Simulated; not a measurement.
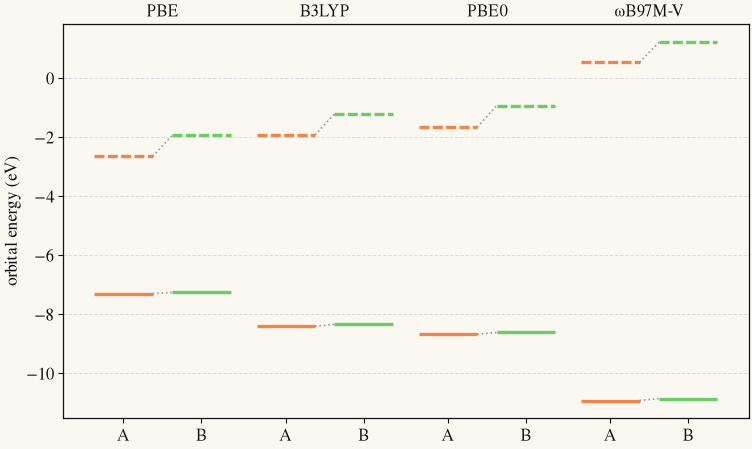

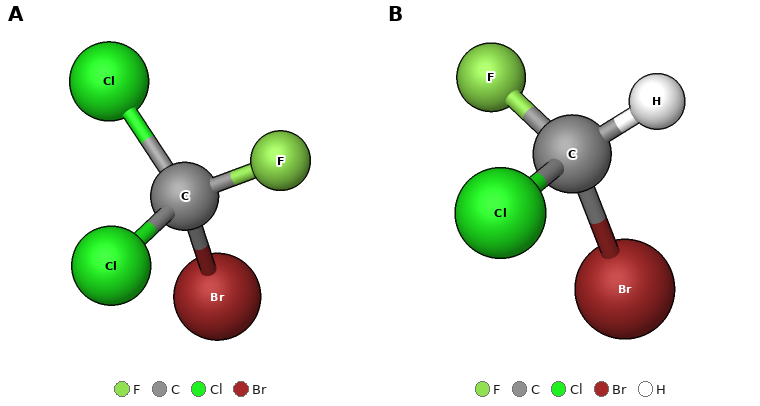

One change: A, CBrCl₂F (SMILES FC(Cl)(Cl)Br), becomes B, CHBrClF (SMILES F[C@@H](Cl)Br). Cl on C is replaced by H. HOMO (solid) and LUMO (dashed) computed in def2-TZVPP at PBE0-D4/def2-TZVP geometries, both minima by their frequencies, gas phase. Empty levels above zero depend strongly on the basis.

What does the change do to HOMO and LUMO?

Answer. PBE: the HOMO rises by 0.04 eV, the LUMO rises by 0.71 eV, and the separation goes from 4.65 to 5.32 eV. B3LYP: the HOMO rises by 0.06 eV, the LUMO rises by 0.71 eV, and the separation goes from 6.48 to 7.12 eV. PBE0: the HOMO rises by 0.07 eV, the LUMO rises by 0.73 eV, and the separation goes from 7.02 to 7.68 eV. ωB97M-V: the HOMO rises by 0.07 eV, the LUMO rises by 0.68 eV, and the separation goes from 11.45 to 12.07 eV.

Do the functionals agree on the effect?

Answer. They agree on the direction for both levels; the HOMO shift lies between 0.04 and 0.07 eV and the LUMO shift between 0.68 and 0.73 eV, while the separations themselves differ by up to 6.8 eV between functionals.
